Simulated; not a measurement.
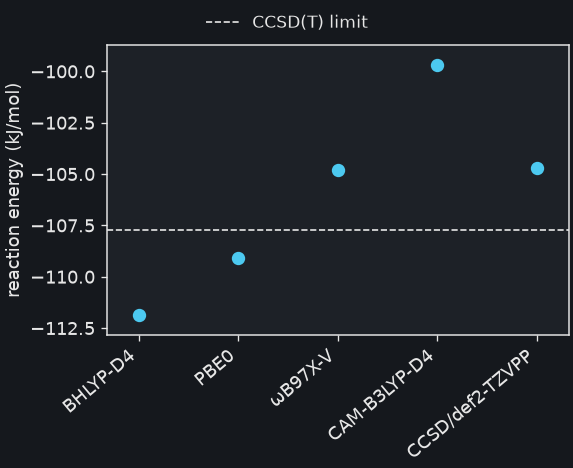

Electronic reaction energy of HfNH₅O₃ ([NH2][Hf]([OH])([OH])[OH]) + HI (I) → HfH₃O₃I ([OH][Hf]([OH])([OH])[I]) + NH₃ (N) (SMILES in brackets) at several levels (functionals in def2-TZVPP unless a basis is named), isolated molecules at PBE0-D4 triple-zeta geometries, minima by their frequencies, no zero-point or thermal terms. The line is frozen-core CCSD(T) at the basis limit (MP2 extrapolated from triple and quadruple zeta, plus CCSD(T) less MP2 in a smaller set). No dispersion term is added to PBE0. The distance of CCSD/def2-TZVPP to the limit includes basis error. Core potentials past Kr.

Question: What range do the values span, the line included?

Answer: From −111.9 kJ/mol (BHLYP-D4) to −99.7 kJ/mol (CAM-B3LYP-D4).

Question: Give the values.

Answer:
| level | kJ/mol | less CCSD(T) limit |
| --- | --- | --- |
| BHLYP-D4 | −111.9 | −4.2 |
| PBE0 | −109.1 | −1.4 |
| ωB97X-V | −104.8 | 2.9 |
| CAM-B3LYP-D4 | −99.7 | 8.0 |
| CCSD/def2-TZVPP | −104.7 | 3.0 |
| CCSD(T) limit | −107.7 | 0.0 |

Caveats: outer-core shells are correlated without core-valence functions, which makes the correlated values less sure; spin-orbit coupling is left out, and with I and Hf it can shift these values.
